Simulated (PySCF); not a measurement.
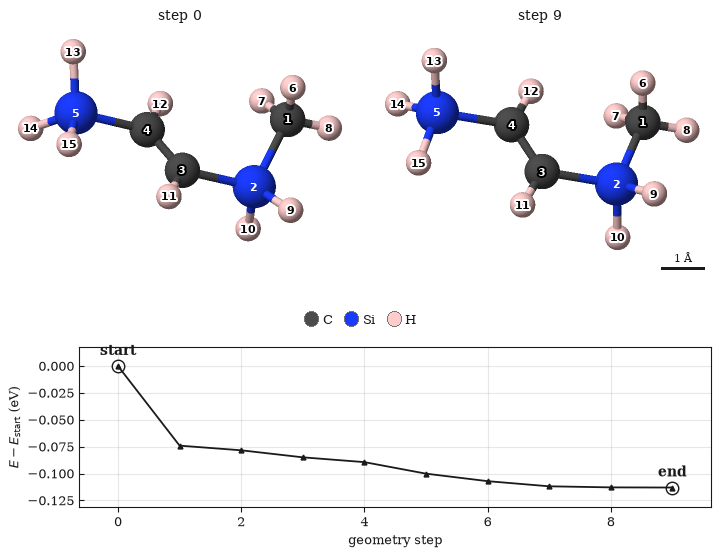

First and last geometry of a relaxation of C3H10Si2, with the history of the run. The picture is a ball-and-stick view, seen at a tilt.

The start comes from GFN2-xTB.

Method: PBE0-D3(BJ)/def2-SVP geometry optimisation, gas phase in PySCF 2.14.0, density-fitted response routines. 

**Read the history and describe the run.**

It converged. H15 moves most after the best rigid fit: 0.68 Å. By element the largest moves are H 0.68 Å, C 0.23 Å, Si 0.15 Å. Near-neighbour distances that change, for instance: Si5–H15 1.464 → 1.495 Å, Si2–H10 1.471 → 1.499 Å, C1–Si2 1.898 → 1.877 Å, C3–H11 1.085 → 1.101 Å. Among the angles between lasting bonds that change: C4–Si5–H13 108.6° → 110.8°. Among other motions, groups turn about Si2–C3 by about 30°. The energy falls by 0.113 eV in 9 geometry steps. The run took about 80 core-seconds on a shared host.

| step | E − E(0), eV |
| --- | --- |
| 0 | 0.0000 |
| 1 | -0.0740 |
| 2 | -0.0784 |
| 3 | -0.0849 |
| 4 | -0.0894 |
| 5 | -0.1001 |
| 6 | -0.1071 |
| 7 | -0.1118 |
| 8 | -0.1128 |
| 9 | -0.1130 |
